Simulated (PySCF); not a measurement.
**Two runs on C$_{3}$H$_{8}$AlFO**

System: C$_{3}$H$_{8}$AlFO.
Method of run 1: GIAO PBE0/6-31G NMR shielding, non-relativistic, gas phase (PySCF 2.14.0).

The geometry comes from this level: PBE0-D3(BJ)/def2-SVP. Text and figures count atoms from 1; the logs count them from 0 in places.

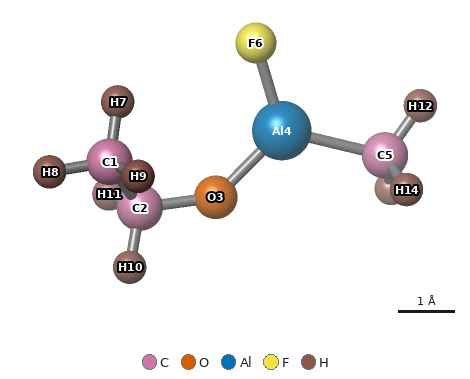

The structure as given in the input (ball-and-stick view, seen at a tilt; atoms are numbered from 1 in the order of the input). Sticks mark near contacts. Bond lengths as drawn: Al–C 1.93 Å, Al–F 1.67 Å, Al–O 1.69 Å, C–C 1.52 Å, C–H 1.10 to 1.11 Å and C–O 1.39 Å.

## Input file, run 1
```
{"job": {"kind": "nmr", "xc": "PBE0", "basis": "6-31G", "pop": true}, "charge": 0, "multiplicity": 1}
C     -2.287878    -0.150592     0.380976
C     -1.257009    -1.027844    -0.302521
O      0.054825    -0.669453     0.004224
Al     1.018251     0.688386     0.282151
C      2.869013     0.489594     0.799575
F      0.339517     2.202660     0.093208
H     -2.171599     0.902643     0.080618
H     -3.309992    -0.470701     0.125427
H     -2.178306    -0.207888     1.475935
H     -1.410898    -2.080743    -0.003442
H     -1.408405    -0.992723    -1.398592
H      3.406962     1.449057     0.807916
H      3.393564    -0.198968     0.117931
H      2.937965     0.052877     1.809449
```

The first line tells a small driver script what to run in PySCF; the rest is the geometry in Å.

Command:
```bash
OMP_NUM_THREADS=1 python <driver script> task.json out
```

Hardware: 1 CPU thread, shared host.

## Output (run 1)
```
coarse grid: 12016 points
cycle   1  E = -536.0773840974  dE =  4.173e-01  |g| = 9.471e-01  |ddm| = 3.140e+00
cycle   2  E = -535.8228819902  dE =  2.545e-01  |g| = 1.502e+00  |ddm| = 1.932e+00
cycle   3  E = -536.2497213370  dE = -4.268e-01  |g| = 1.556e-01  |ddm| = 1.251e+00
cycle   4  E = -536.2549321609  dE = -5.211e-03  |g| = 4.738e-02  |ddm| = 1.635e-01
cycle   5  E = -536.2553166116  dE = -3.845e-04  |g| = 1.714e-02  |ddm| = 3.963e-02
cycle   6  E = -536.2553746340  dE = -5.802e-05  |g| = 1.729e-03  |ddm| = 1.340e-02
cycle   7  E = -536.2553752789  dE = -6.450e-07  |g| = 6.003e-04  |ddm| = 2.273e-03
final grid: 111304 points
cycle   8  E = -536.2122622526  dE = -6.635e-06  |g| = 9.303e-03  |ddm| = 1.644e-02
cycle   9  E = -536.2122434555  dE =  1.880e-05  |g| = 1.343e-02  |ddm| = 1.700e-02
cycle  10  E = -536.2122816613  dE = -3.821e-05  |g| = 1.439e-03  |ddm| = 1.030e-02
cycle  11  E = -536.2122821356  dE = -4.743e-07  |g| = 1.276e-04  |ddm| = 1.303e-03
cycle  12  E = -536.2122821374  dE = -1.795e-09  |g| = 8.640e-05  |ddm| = 1.437e-04
cycle  13  E = -536.2122821387  dE = -1.286e-09  |g| = 8.910e-06  |ddm| = 6.944e-05
cycle  14  E = -536.2122821387  dE = -1.717e-11  |g| = 3.942e-06  |ddm| = 1.398e-05
converged SCF energy = -536.2122821387

GIAO shielding tensors (ppm)
atom      isotropic    diamagn.    paramagn.     s11        s22        s33       span
  0 C      176.525     248.396     -71.871    153.798    177.113    198.664     44.866
  1 C      140.856     234.242     -93.386    112.729    125.387    184.454     71.724
  2 O      263.061     402.827    -139.766    203.320    288.355    297.509     94.189
  3 Al     488.675     795.248    -306.573    427.094    463.911    575.019    147.924
  4 C      212.618     251.910     -39.292    209.683    211.704    216.468      6.785
  5 F      328.187     472.574    -144.387    232.598    341.016    410.948    178.351
  6 H       30.823      29.099       1.724     26.730     30.837     34.903      8.173
  7 H       31.500      29.237       2.263     27.432     28.540     38.526     11.094
  8 H       31.258      29.555       1.703     28.277     29.563     35.934      7.656
  9 H       28.454      28.517      -0.063     22.914     28.066     34.382     11.468
 10 H       28.469      28.241       0.228     23.123     27.958     34.325     11.202
 11 H       32.985      29.150       3.835     27.801     29.706     41.448     13.647
 12 H       32.719      29.761       2.958     27.477     29.953     40.727     13.250
 13 H       32.714      29.727       2.987     27.531     29.996     40.617     13.086
```

For run 2 the input was changed thus:
```diff
-"basis": "6-31G"
+"basis": "STO-3G"
```

How does run 2 compare with run 1?

The total energy of run 2 is 4213.6 kcal/mol higher, which measures the change of settings and not a stability. The HOMO goes from −7.84 to −3.45 eV. The LUMO goes from 0.05 to 5.77 eV. The dipole moment goes from 1.25 to 0.25 D. Of all shieldings, the largest change is that of O3, by +100.9 ppm. The SCF takes 13 iterations against 14. The basis functions go from 74 to 42.

## Output (run 2)
```
coarse grid: 12016 points
cycle   1  E = -529.3454791558  dE =  2.611e-01  |g| = 6.997e-01  |ddm| = 4.414e+00
cycle   2  E = -529.2526522174  dE =  9.283e-02  |g| = 9.558e-01  |ddm| = 2.352e+00
cycle   3  E = -529.5385894575  dE = -2.859e-01  |g| = 9.329e-02  |ddm| = 1.331e+00
cycle   4  E = -529.5411469309  dE = -2.557e-03  |g| = 3.774e-02  |ddm| = 1.913e-01
cycle   5  E = -529.5416280804  dE = -4.811e-04  |g| = 8.557e-03  |ddm| = 6.550e-02
cycle   6  E = -529.5416529450  dE = -2.486e-05  |g| = 1.825e-03  |ddm| = 1.487e-02
cycle   7  E = -529.5416542565  dE = -1.312e-06  |g| = 2.538e-04  |ddm| = 3.512e-03
final grid: 111304 points
cycle   8  E = -529.4974244286  dE = -5.161e-06  |g| = 6.038e-03  |ddm| = 1.744e-02
cycle   9  E = -529.4974220065  dE =  2.422e-06  |g| = 6.626e-03  |ddm| = 1.662e-02
cycle  10  E = -529.4974355314  dE = -1.352e-05  |g| = 5.405e-04  |ddm| = 9.162e-03
cycle  11  E = -529.4974356365  dE = -1.051e-07  |g| = 5.680e-05  |ddm| = 8.803e-04
cycle  12  E = -529.4974356376  dE = -1.124e-09  |g| = 2.940e-05  |ddm| = 1.410e-04
cycle  13  E = -529.4974356380  dE = -3.337e-10  |g| = 1.885e-06  |ddm| = 4.859e-05
converged SCF energy = -529.4974356380

GIAO shielding tensors (ppm)
atom      isotropic    diamagn.    paramagn.     s11        s22        s33       span
  0 C      214.390     244.960     -30.570    206.612    208.992    227.566     20.955
  1 C      182.931     245.263     -62.332    159.427    168.733    220.632     61.205
  2 O      363.947     384.743     -20.795    255.548    374.717    461.577    206.030
  3 Al     428.298     785.280    -356.983    403.431    422.830    458.632     55.202
  4 C      238.429     246.926      -8.496    230.991    241.102    243.195     12.204
  5 F      401.041     459.430     -58.388    269.811    366.105    567.208    297.397
  6 H       31.791      31.478       0.313     26.849     30.652     37.872     11.024
  7 H       31.711      28.783       2.928     26.830     28.113     40.191     13.360
  8 H       31.963      30.735       1.228     27.420     29.485     38.985     11.566
  9 H       30.517      30.358       0.160     25.603     28.316     37.633     12.030
 10 H       30.769      31.386      -0.617     25.946     28.558     37.801     11.855
 11 H       32.858      29.199       3.658     27.838     29.714     41.020     13.182
 12 H       32.875      30.612       2.263     27.786     29.945     40.893     13.106
 13 H       32.959      30.497       2.462     28.060     29.906     40.912     12.852
```

## The two runs side by side

```csv
quantity,run 1,run 2
outcome,converged,converged
total energy (hartree),−536.212282,−529.497436
HOMO (eV),−7.84,−3.45
LUMO (eV),0.05,5.77
dipole moment (D),1.25,0.25
shielding of C1 (ppm),176.5,214.4
shielding of C2 (ppm),140.9,182.9
shielding of O3 (ppm),263.1,363.9
shielding of Al4 (ppm),488.7,428.3
shielding of C5 (ppm),212.6,238.4
shielding of F6 (ppm),328.2,401.0
shielding of H11 (ppm),28.5,30.8
SCF iterations,14,13
basis functions,74,42
wall time (shared host),6.4 s,3.4 s
```

Hardware for the timed runs behind this: one thread of Arm Neoverse V2. The machines were shared with other jobs.
